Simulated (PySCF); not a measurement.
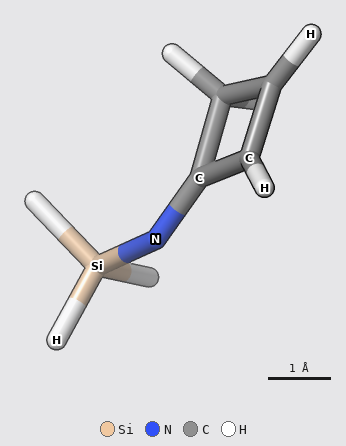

*The structure as given in the input (stick view, seen at a tilt).*

Bond lengths as drawn: C–C 1.35 to 1.54 Å, C–H 1.07 to 1.09 Å, C–N 1.26 Å, H–Si 1.43 to 1.50 Å and N–Si 1.74 Å.

**Run report: C4H7NSi, geometry relaxation**

System: C4H7NSi.
Method: PBE0-D3(BJ)/def2-SVP geometry optimisation, gas phase (PySCF 2.14.0).

**Output**
```
step   0  E = -500.19772094  max force = 0.041459
step   1  E = -500.20506689  max force = 0.008372
step   2  E = -500.20544885  max force = 0.004891
step   3  E = -500.20566406  max force = 0.004794
step   4  E = -500.20587392  max force = 0.002973
step   5  E = -500.20621700  max force = 0.003496
step   6  E = -500.20652000  max force = 0.006906
step   7  E = -500.20686166  max force = 0.007924
step   8  E = -500.20741642  max force = 0.005215
step   9  E = -500.20760358  max force = 0.002325
step  10  E = -500.20763204  max force = 0.000798
step  11  E = -500.20763995  max force = 0.000304
optimisation converged
```

**Trajectory as extended XYZ (Å, eV, eV/Å), 12 frames, from step=0 to step=11**
```
13
Properties=species:S:1:pos:R:3:forces:R:3 step=0 energy=-13611.07327
Si    2.3920    0.4625   -0.2531   -1.4883   0.5036  -0.1310
N     0.9261   -0.3095   -0.7823    0.0585  -0.2021  -0.1758
C    -0.2585   -0.3250   -0.3606    1.8992   0.8525   0.6356
C    -1.4365   -0.9920   -0.7810   -2.1319  -0.7006  -0.2462
C    -2.1852   -0.4615    0.2115    0.3349   0.3357   0.2555
C    -1.0288    0.3207    0.8098   -0.4534  -0.1752  -0.6102
H     2.8065   -0.0515    1.0371    0.3993  -0.3623   0.7883
H     2.2103    1.9429   -0.1323    0.0871   0.1086   0.0263
H     3.3214    0.1700   -1.2964    1.1353  -0.1399  -0.7323
H    -1.6966   -1.6650   -1.5778    0.0855  -0.4066  -0.5492
H    -3.2200   -0.5276    0.5357   -0.2376  -0.1465  -0.1098
H    -1.0961    1.4026    0.7835   -0.0823   0.6525  -0.0743
H    -0.7286    0.0166    1.7954    0.3937  -0.3197   0.9232
13
Properties=species:S:1:pos:R:3:forces:R:3 step=1 energy=-13611.27316
Si    2.2157    0.4721   -0.3492    0.1928  -0.0887   0.0431
N     0.7655   -0.3478   -0.8589    0.1367   0.0414  -0.0332
C    -0.4046   -0.3258   -0.4022   -0.2998  -0.2778  -0.3199
C    -1.6674   -1.0032   -0.8154    0.4305   0.1465   0.0380
C    -2.3582   -0.4083    0.1768   -0.2329  -0.0232   0.0672
C    -1.1820    0.3566    0.7472    0.0565   0.1194   0.2843
H     2.6993   -0.0818    0.9610   -0.0433   0.0335  -0.0499
H     2.0386    1.9530   -0.2013   -0.0527   0.0089   0.0097
H     3.2953    0.2376   -1.3620   -0.1462   0.0300   0.0730
H    -1.9045   -1.7007   -1.6190   -0.0577  -0.0293  -0.0090
H    -3.4083   -0.4604    0.4765    0.0384   0.0387   0.0258
H    -1.2341    1.4591    0.6983    0.0083  -0.0529  -0.0154
H    -0.8569    0.0597    1.7635   -0.0305   0.0536  -0.1137
13
Properties=species:S:1:pos:R:3:forces:R:3 step=2 energy=-13611.28356
Si    2.1993    0.4658   -0.3286    0.0445   0.0506   0.0249
N     0.7746   -0.3598   -0.8951   -0.0358  -0.2251  -0.1493
C    -0.3995   -0.3486   -0.4460   -0.2515   0.1345   0.1965
C    -1.6758   -1.0149   -0.8076    0.1558  -0.0703  -0.1753
C    -2.3492   -0.4002    0.1883    0.1367  -0.0027  -0.0461
C    -1.1495    0.3640    0.7117    0.0316   0.1061   0.1659
H     2.6724   -0.1269    0.9640   -0.0215  -0.0044  -0.0145
H     1.9686    1.9332   -0.1215   -0.0082   0.0072   0.0216
H     3.2855    0.3047   -1.3370   -0.0272   0.0099   0.0029
H    -1.9433   -1.7269   -1.5902   -0.0389  -0.0177  -0.0068
H    -3.3910   -0.4337    0.5155    0.0196  -0.0010  -0.0031
H    -1.1917    1.4642    0.6387   -0.0041   0.0014  -0.0137
H    -0.8021    0.0892    1.7230   -0.0011   0.0115  -0.0031
13
Properties=species:S:1:pos:R:3:forces:R:3 step=3 energy=-13611.28941
Si    2.1840    0.4533   -0.3210   -0.0707   0.1369   0.0276
N     0.7701   -0.3723   -0.9150    0.0445  -0.2465  -0.1043
C    -0.4001   -0.3512   -0.4548    0.0782   0.1740   0.0881
C    -1.6665   -1.0278   -0.8079   -0.0201   0.1174   0.1263
C    -2.3269   -0.3965    0.1897   -0.0765  -0.0390  -0.0395
C    -1.1342    0.3867    0.7016   -0.0161  -0.1222  -0.1522
H     2.6627   -0.1805    0.9464    0.0117  -0.0298   0.0133
H     1.9181    1.9060   -0.0530    0.0268   0.0038   0.0274
H     3.2606    0.3533   -1.3390    0.0607   0.0050  -0.0490
H    -1.9447   -1.7528   -1.5765    0.0127   0.0363   0.0347
H    -3.3647   -0.4254    0.5262   -0.0458  -0.0176   0.0108
H    -1.1809    1.4840    0.6051   -0.0167   0.0097  -0.0298
H    -0.7792    0.1334    1.7134    0.0114  -0.0280   0.0465
13
Properties=species:S:1:pos:R:3:forces:R:3 step=4 energy=-13611.29513
Si    2.1816    0.4497   -0.3216   -0.0455   0.1047   0.0282
N     0.7727   -0.3877   -0.9183    0.0443  -0.1529  -0.0140
C    -0.3955   -0.3529   -0.4510    0.0371   0.1228   0.0007
C    -1.6607   -1.0284   -0.7995   -0.1191   0.0066   0.0635
C    -2.3282   -0.3946    0.1908    0.0156   0.0091  -0.0261
C    -1.1341    0.3944    0.6953   -0.0092  -0.0709  -0.0697
H     2.6759   -0.2073    0.9283    0.0183  -0.0237   0.0029
H     1.9040    1.8934   -0.0166    0.0174  -0.0069   0.0181
H     3.2525    0.3834   -1.3508    0.0330   0.0087  -0.0327
H    -1.9381   -1.7586   -1.5624    0.0168   0.0121   0.0036
H    -3.3675   -0.4239    0.5253   -0.0081  -0.0113   0.0032
H    -1.1835    1.4904    0.5845   -0.0073   0.0083  -0.0097
H    -0.7807    0.1522    1.7111    0.0068  -0.0066   0.0320
13
Properties=species:S:1:pos:R:3:forces:R:3 step=5 energy=-13611.30446
Si    2.1658    0.4394   -0.3094    0.0039   0.0012  -0.0229
N     0.7813   -0.4354   -0.9305    0.0073   0.0161   0.1688
C    -0.3862   -0.3690   -0.4564    0.0641   0.0536  -0.1046
C    -1.6548   -1.0468   -0.7754   -0.1798  -0.1359  -0.0524
C    -2.3214   -0.3814    0.1920    0.0700   0.0648   0.0389
C    -1.1212    0.4220    0.6614   -0.0121   0.0102   0.0132
H     2.7290   -0.3005    0.8637    0.0172  -0.0072  -0.0248
H     1.8380    1.8364    0.1342   -0.0111  -0.0185   0.0032
H     3.2060    0.5121   -1.3739   -0.0167   0.0112   0.0037
H    -1.9389   -1.8017   -1.5098    0.0221  -0.0162  -0.0349
H    -3.3602   -0.3990    0.5312    0.0283  -0.0039  -0.0066
H    -1.1723    1.5120    0.5005    0.0104   0.0040   0.0284
H    -0.7668    0.2219    1.6874   -0.0035   0.0206  -0.0100
13
Properties=species:S:1:pos:R:3:forces:R:3 step=6 energy=-13611.31271
Si    2.1499    0.4227   -0.2864    0.0623  -0.1119  -0.1126
N     0.7944   -0.4973   -0.9262   -0.0296   0.2051   0.3551
C    -0.3754   -0.3910   -0.4576    0.0389  -0.0589  -0.2203
C    -1.6481   -1.0769   -0.7421   -0.1471  -0.1812  -0.0938
C    -2.3138   -0.3619    0.1887    0.0939   0.0838   0.0535
C    -1.1111    0.4635    0.6111   -0.0173   0.0567   0.0796
H     2.8440   -0.4159    0.7411    0.0082   0.0144  -0.0365
H     1.7626    1.7225    0.3586   -0.0347  -0.0228  -0.0109
H     3.1050    0.7061   -1.3983   -0.0465   0.0098   0.0336
H    -1.9342   -1.8678   -1.4361    0.0177  -0.0347  -0.0461
H    -3.3521   -0.3623    0.5309    0.0444   0.0049  -0.0126
H    -1.1632    1.5414    0.3820    0.0211   0.0021   0.0517
H    -0.7597    0.3268    1.6495   -0.0112   0.0329  -0.0407
13
Properties=species:S:1:pos:R:3:forces:R:3 step=7 energy=-13611.32200
Si    2.1510    0.4102   -0.2653    0.0822  -0.1907  -0.1821
N     0.8093   -0.5493   -0.8844   -0.0721   0.3250   0.4075
C    -0.3687   -0.4116   -0.4419   -0.0064  -0.1876  -0.2463
C    -1.6440   -1.1083   -0.7104    0.0155  -0.1230  -0.1060
C    -2.3169   -0.3447    0.1747    0.0552   0.0470   0.0532
C    -1.1182    0.4958    0.5715   -0.0024   0.1072   0.1213
H     2.9986   -0.4833    0.5848   -0.0107   0.0358  -0.0324
H     1.7424    1.5944    0.5614   -0.0455  -0.0079  -0.0114
H     2.9723    0.8904   -1.4192   -0.0611  -0.0114   0.0568
H    -1.9193   -1.9315   -1.3704   -0.0033  -0.0362  -0.0326
H    -3.3588   -0.3279    0.5052    0.0388   0.0167  -0.0142
H    -1.1652    1.5610    0.2874    0.0231   0.0031   0.0511
H    -0.7841    0.4149    1.6218   -0.0136   0.0219  -0.0648
13
Properties=species:S:1:pos:R:3:forces:R:3 step=8 energy=-13611.33710
Si    2.1762    0.4061   -0.2574    0.0058  -0.1703  -0.1438
N     0.8228   -0.5777   -0.7937   -0.0530   0.2408   0.1934
C    -0.3690   -0.4284   -0.4012   -0.0724  -0.2239  -0.1435
C    -1.6432   -1.1348   -0.6899    0.2681   0.0451  -0.0401
C    -2.3339   -0.3350    0.1495   -0.0457  -0.0539   0.0205
C    -1.1471    0.5087    0.5624    0.0314   0.1418   0.0857
H     3.1532   -0.4873    0.4366   -0.0276   0.0261  -0.0073
H     1.7968    1.5179    0.6744   -0.0267   0.0224   0.0217
H     2.8474    0.9966   -1.4569   -0.0589  -0.0246   0.0460
H    -1.8942   -1.9769   -1.3368   -0.0363  -0.0099   0.0083
H    -3.3845   -0.3036    0.4472    0.0039   0.0265  -0.0087
H    -1.1770    1.5686    0.2562    0.0095  -0.0070   0.0159
H    -0.8490    0.4559    1.6247    0.0019  -0.0131  -0.0481
13
Properties=species:S:1:pos:R:3:forces:R:3 step=9 energy=-13611.34219
Si    2.1837    0.4021   -0.2554   -0.0340  -0.0401  -0.0320
N     0.8259   -0.5774   -0.7583    0.0467   0.0550   0.0198
C    -0.3690   -0.4325   -0.3858   -0.1023  -0.0866  -0.0142
C    -1.6335   -1.1455   -0.6810    0.1196   0.0735   0.0148
C    -2.3369   -0.3355    0.1404   -0.0242  -0.0519  -0.0060
C    -1.1574    0.5173    0.5594    0.0113   0.0497  -0.0022
H     3.2018   -0.4906    0.3711    0.0001   0.0002   0.0104
H     1.8208    1.4839    0.7212    0.0114   0.0074   0.0083
H     2.7831    1.0345   -1.4662    0.0041   0.0067  -0.0098
H    -1.8771   -1.9962   -1.3202   -0.0220   0.0035   0.0179
H    -3.3914   -0.2990    0.4227   -0.0099   0.0120  -0.0080
H    -1.1825    1.5744    0.2444   -0.0045  -0.0044  -0.0065
H    -0.8691    0.4746    1.6230    0.0038  -0.0251   0.0074
13
Properties=species:S:1:pos:R:3:forces:R:3 step=10 energy=-13611.34297
Si    2.1887    0.4048   -0.2619   -0.0215   0.0072  -0.0003
N     0.8238   -0.5647   -0.7541    0.0295  -0.0047  -0.0183
C    -0.3719   -0.4289   -0.3820   -0.0352  -0.0197   0.0207
C    -1.6314   -1.1430   -0.6828    0.0410   0.0275   0.0034
C    -2.3404   -0.3397    0.1402   -0.0144  -0.0179   0.0068
C    -1.1636    0.5135    0.5688    0.0023   0.0198  -0.0179
H     3.1917   -0.4859    0.3914   -0.0011  -0.0062   0.0040
H     1.8350    1.5117    0.6907    0.0134   0.0027   0.0048
H     2.8033    1.0055   -1.4811    0.0038   0.0047  -0.0087
H    -1.8742   -1.9910   -1.3258   -0.0079   0.0020   0.0098
H    -3.3965   -0.3050    0.4167   -0.0070   0.0039  -0.0050
H    -1.1897    1.5730    0.2626   -0.0032  -0.0036  -0.0040
H    -0.8766    0.4599    1.6324    0.0001  -0.0157   0.0046
13
Properties=species:S:1:pos:R:3:forces:R:3 step=11 energy=-13611.34318
Si    2.1915    0.4063   -0.2638   -0.0013   0.0106   0.0048
N     0.8238   -0.5613   -0.7486   -0.0033  -0.0050  -0.0107
C    -0.3727   -0.4280   -0.3772    0.0096   0.0018   0.0156
C    -1.6284   -1.1459   -0.6778   -0.0096  -0.0001  -0.0027
C    -2.3428   -0.3419    0.1398   -0.0015  -0.0007   0.0055
C    -1.1688    0.5160    0.5686    0.0007   0.0011  -0.0097
H     3.1998   -0.4906    0.3731    0.0002  -0.0021   0.0013
H     1.8532    1.5078    0.7011    0.0036  -0.0008  -0.0017
H     2.7936    1.0144   -1.4861    0.0018   0.0019  -0.0027
H    -1.8691   -1.9972   -1.3171    0.0008  -0.0016   0.0028
H    -3.4003   -0.3078    0.4111   -0.0013   0.0008  -0.0030
H    -1.1971    1.5743    0.2591    0.0009  -0.0003  -0.0007
H    -0.8843    0.4641    1.6330   -0.0007  -0.0056   0.0010
```

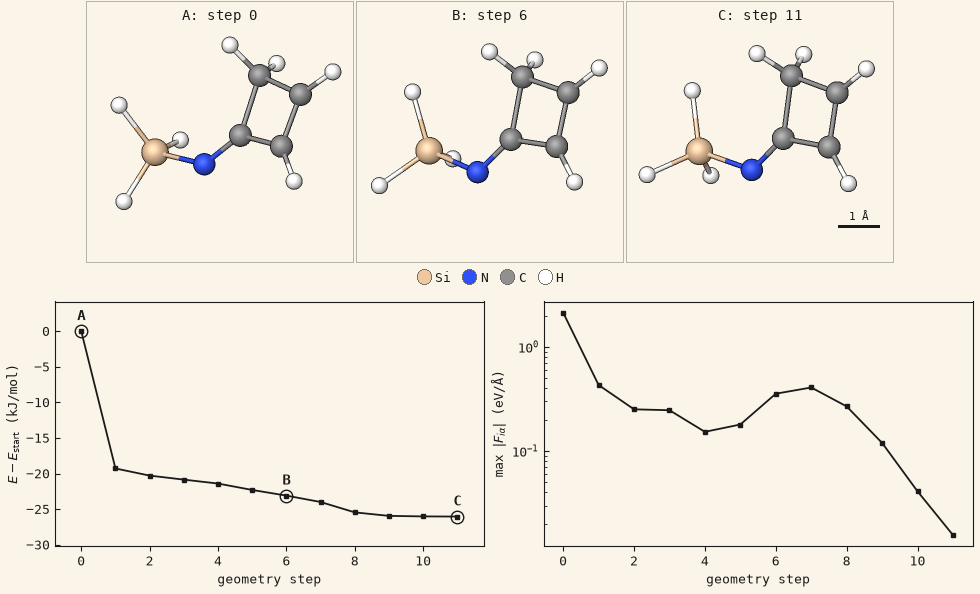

*Frames of the relaxation (ball-and-stick view, seen at a tilt) above the curves, on which the letters mark them (steps are counted from 0).*

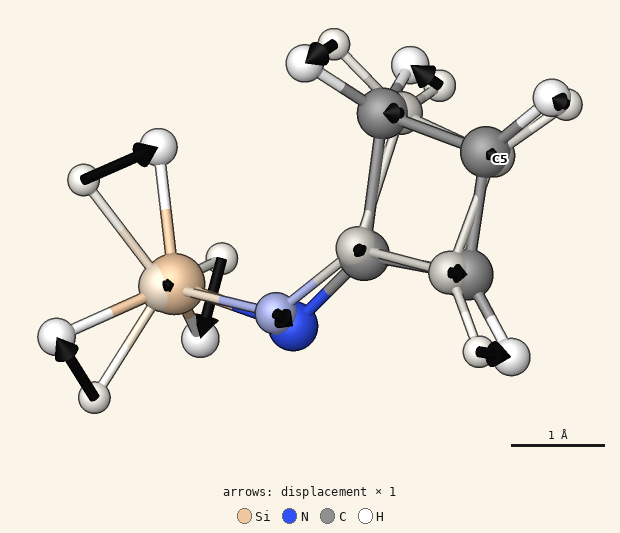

*Start (faint) and end (solid) with the displacements as black arrows, at true length (ball-and-stick view, seen at a tilt). The two geometries are laid on each other by the best rigid fit.*

After 11 geometry steps the energy has fallen by 26.0 kJ/mol. The largest force component goes from 2.1 to 0.016 eV/Å. The atom that moves furthest after the best rigid fit is H8 (1.06 Å). Largest moves by element: H 1.06 Å, N 0.29 Å, C 0.26 Å, Si 0.11 Å. Distances before and after: Si1–H9 1.428 → 1.492 Å, C3–C4 1.418 → 1.477 Å, Si1–H7 1.449 → 1.492 Å, C6–H13 1.074 → 1.103 Å. Among the angles that change: Si1–N2–C3 134.2° → 127.2°, N2–Si1–H9 103.6° → 108.4°, H7–Si1–H9 113.1° → 108.8°. (Atoms are counted from 1 in the order of the input.)

This output came from the following input.

**The input**
```
{"job": {"xc": "PBE0", "basis": "def2-SVP", "d3": "d3bj", "grid": 1, "shake": 0.01, "kind": "geom"}, "charge": 0, "multiplicity": 1}
Si     2.391980     0.462510    -0.253100
N      0.926050    -0.309510    -0.782320
C     -0.258500    -0.325010    -0.360590
C     -1.436500    -0.992020    -0.781010
C     -2.185250    -0.461460     0.211540
C     -1.028780     0.320660     0.809840
H      2.806540    -0.051550     1.037120
H      2.210340     1.942880    -0.132290
H      3.321360     0.170010    -1.296410
H     -1.696630    -1.665030    -1.577820
H     -3.220020    -0.527590     0.535750
H     -1.096140     1.402590     0.783520
H     -0.728620     0.016640     1.795450
```

The first line tells a small driver script what to run in PySCF; the rest is the geometry in Å.

Launched with:
```bash
OMP_NUM_THREADS=1 python <driver script> task.json out
```

**Summary**

- outcome: converged
- total energy: −500.207640 hartree
- dipole moment: 2.45 D
- point group: Cs
- hardware: 1 CPU thread, shared host
- wall time: 63 s
- peak memory: 0.51 GiB

Hardware used: one thread of Arm Neoverse V1. The machine was shared with other jobs.
